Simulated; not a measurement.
# Transmission over the surface Brillouin zone: Σ9(114) grain boundary in bcc Mo with P (substitutional)

Electrons pass Σ9(114) grain boundary in bcc Mo with P (substitutional) along the stacking direction (PBE). Each point is one wave vector in the plane, which is kept on the way through; one spin is counted, at the Fermi level. The mesh has 16 × 16 points. The cell repeats in the plane, so there is one such atom to every 21 Å².

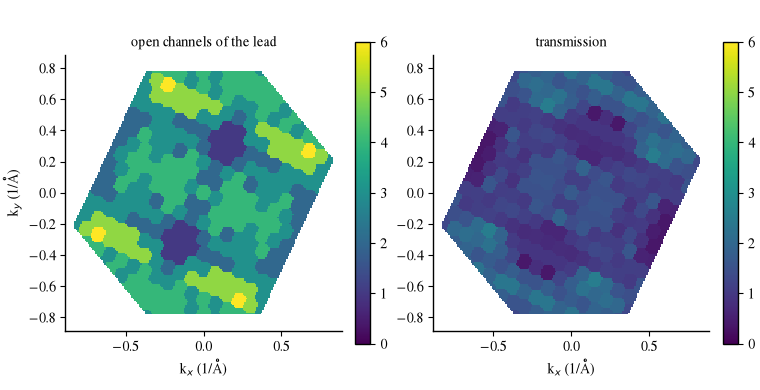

Averaged over the zone the lead offers 3.30 channels a cell and 1.4 pass, 41 %.

Unless a measurement is named, the values are calculated.

The run (SCF and transmission, PBE, Mo55P, 56 atoms, k-mesh 6×6×1, cutoff 420 eV) took 21 min on 4 threads of Arm Neoverse V1, shared host.
